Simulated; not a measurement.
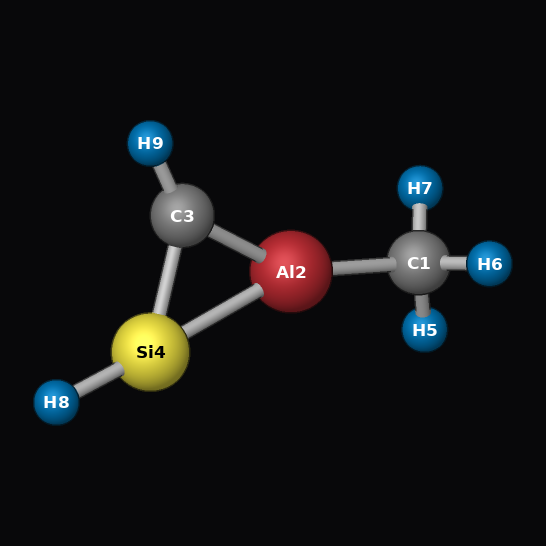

The questions are on Mulliken charges. The computed structure is the end point of a PBE-D4/def2-SVP optimisation. No frequency run is at hand to confirm it as a minimum. Level of theory: RKS PBE-D4/def2-SVP.

List the Mulliken charges.

| atom | value (e) |
| --- | --- |
| C1 | −0.38 |
| Al2 | 0.47 |
| C3 | −0.31 |
| Si4 | 0.01 |
| H5 | 0.08 |
| H6 | 0.08 |
| H7 | 0.08 |
| H8 | −0.05 |
| H9 | 0.03 |

Mulliken values depend strongly on the basis set and can even reverse the polarity of a bond.

Run time: the run behind this (9 atoms in its input) took 20 s (wall time) on 2 threads of Arm Neoverse V2. The host was shared, so the time is rough. The program was a development build.
